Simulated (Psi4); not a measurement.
**CH5N+ (SMILES C[NH2+]) at UB3LYP/6-31G(d) (Cartesian functions)**

What is the vertical ionisation energy of CH5N+ at UB3LYP/6-31G* (Cartesian functions)? 

Program for the calculation: Psi4 1.11.

### 1 Starting point

The species is CH5N+ (7 atoms), typed as a doublet with charge +1. As SMILES, `C[NH2+]`. Geometry: relaxed at GFN2-xTB.

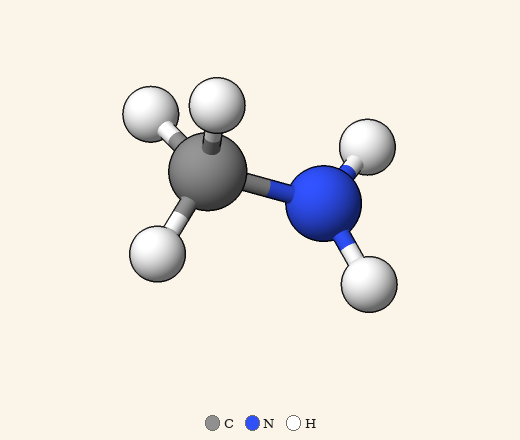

The structure, seen from a chosen angle (carbon grey, nitrogen blue, hydrogen white).

### 2 Energy and gradient at UB3LYP/6-31G(d) (Cartesian functions)

Input file calc.in:

```
memory 1600 MB

molecule system {
  1 2
  C
  N 1 1.37113
  H 1 1.119844 2 111.9517
  H 1 1.096957 3 103.96546 2 121.50005
  H 1 1.101116 4 114.18639 3 -109.8315
  H 2 1.015724 1 121.38698 4 -21.27742
  H 2 1.015217 6 117.30779 1 179.89993
  units angstrom
  symmetry c1
}

set {
  basis 6-31G*
  reference uks
  puream false
  e_convergence 1e-09
  d_convergence 1e-08
  scf_type pk
  dft_radial_points 99
  dft_spherical_points 590
  maxiter 200
}

energy_value, wavefunction = gradient('b3lyp', return_wfn=True)
oeprop(wavefunction, 'DIPOLE', 'MAYER_INDICES', 'LOWDIN_CHARGES', title='B3LYP')
```

On the command line:

```sh
$ psi4 -n 1 calc.in calc.out
```

calc.out, shortened:

```text
[...]
  Running in c1 symmetry.
[...]
  Nuclear repulsion =   42.958101866223046
[...]
  Multiplicity = 2
[...]
  Nalpha       = 9
  Nbeta        = 8
[...]
   @UKS iter   1:   -95.44359569236775    4.37714e-02   1.06633e-02 DIIS/ADIIS
[...]
   @UKS iter  10:   -95.53063696747878   -7.87139e-11   4.33523e-08 DIIS
[...]
   @S^2 Observed:                7.543976384E-01
[...]
```

Run time: 10 s. Hardware: 1 thread of Intel Xeon 6975P-C (Granite Rapids), shared host; peak memory 0.69 GiB.

### 3 Singlet [CH5N]2+: the energy at B3LYP/6-31G(d) (Cartesian functions)

Input file calc.py:

```python
import psi4

psi4.set_memory(1600000000)
psi4.set_num_threads(1)
psi4.core.set_output_file('output.dat', False)

molecule = psi4.geometry("""
2 1
C     -0.462560    -0.138660    -0.285360
N      0.692050     0.225590     0.358220
H     -1.108030    -0.795050     0.352270
H     -0.268480    -0.745380    -1.178410
H     -1.126230     0.722360    -0.460410
H      1.556910    -0.290290     0.225630
H      0.716330     1.021440     0.988060
symmetry c1
""")

options = {'basis': '6-31G*', 'puream': False, 'e_convergence': 1e-09, 'd_convergence': 1e-08, 'scf_type': 'pk', 'dft_radial_points': 99, 'dft_spherical_points': 590}
psi4.set_options(options)

e, wfn = psi4.energy("b3lyp", return_wfn=True)
psi4.oeprop(wfn, "MAYER_INDICES", "QUADRUPOLE", "LOWDIN_CHARGES", title="B3LYP")
print(f'total energy {e:.8f} hartree = {e * 27.211386:.5f} eV')
```

On the command line:

```sh
$ python calc.py
```

output.dat, shortened:

```text
[...]
  Running in c1 symmetry.
[...]
  Nuclear repulsion =   42.958102744881415
[...]
  Multiplicity = 1
[...]
  Nalpha       = 8
  Nbeta        = 8
[...]
   @RKS iter   1:   -94.78566049768418    7.01707e-01   7.54947e-03 ADIIS/DIIS
[...]
   @RKS iter  11:   -94.83366936905291   -3.69482e-13   3.23571e-09 DIIS
[...]
```

The script printed:

```text
total energy -94.83366937 hartree = -2580.55558 eV
```

Wall time 5.7 s (1 thread of Intel Xeon 6975P-C (Granite Rapids), shared host); peak memory 0.68 GiB.

### 4 Results

At UB3LYP/6-31G* (Cartesian functions):

| quantity | value |
| --- | --- |
| doublet CH5N+: total energy | -95.53064 Eh |
| doublet CH5N+: HOMO energy (highest over α and β) | -15.69 eV |
| doublet CH5N+: LUMO energy (lowest over α and β) | -11.46 eV |
| doublet CH5N+: ⟨S²⟩ | 0.754 |
| doublet CH5N+: largest force on an atom | 1.911 eV/Å |
| singlet [CH5N]2+: total energy | -94.83367 Eh |
| singlet [CH5N]2+: HOMO energy | -26.49 eV |
| singlet [CH5N]2+: LUMO energy | -22.11 eV |
| singlet [CH5N]2+: HOMO–LUMO gap | 4.37 eV |
| vertical ionisation energy (to the singlet dication) | 18.965 eV |

**Reading.** The vertical ionisation energy comes to 18.97 eV (437 kcal/mol). The largest force (doublet CH5N+) is 1.91 eV/Å: the shape isn't a stationary point for this species at this level. −ε(HOMO) before ionisation, 15.69 eV, is 3.27 eV below this ionisation energy.
